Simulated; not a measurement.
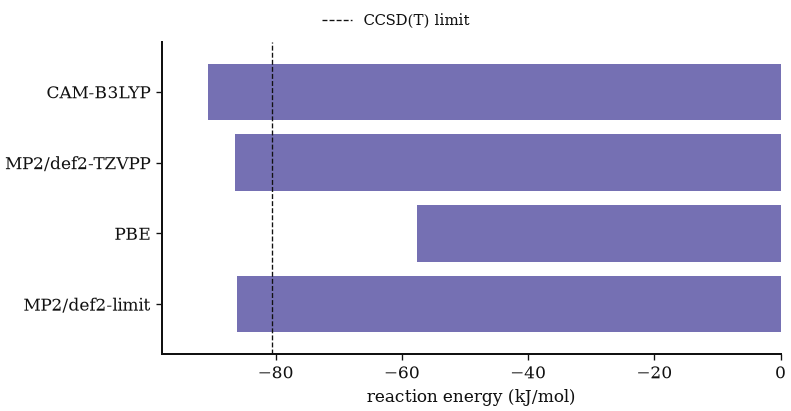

Electronic reaction energy of GeSi₂H₈ ([SiH3][SiH2][GeH3]) + BNH₄O (NBO) → BSiNH₆O (NBO[SiH3]) + GeSiH₆ ([SiH3][GeH3]) (SMILES in brackets) at several levels (functionals in def2-TZVPP unless a basis is named), isolated molecules at PBE0-D4 triple-zeta geometries, minima by their frequencies, no zero-point or thermal terms. The line is frozen-core CCSD(T) at the basis limit (MP2 extrapolated from triple and quadruple zeta, plus CCSD(T) less MP2 in a smaller set). The distance of MP2/def2-TZVPP to the limit includes basis error.

Q: What range do the values span, the line included?

A: From −90.7 kJ/mol (CAM-B3LYP) to −57.6 kJ/mol (PBE).

Q: What do zero-point energy and temperature add?

A: Zero-point change −5.0 kJ/mol; at 298.15 K and 1 bar the CCSD(T) limit plus thermal terms gives an enthalpy of reaction of −86.1 and a free energy of −83.6 kJ/mol (harmonic PBE0-D4 modes, ideal gas).

Caveats: no scalar relativity up to krypton; outer-core shells are correlated without core-valence functions, which makes the correlated values less sure; one conformer of each flexible molecule.
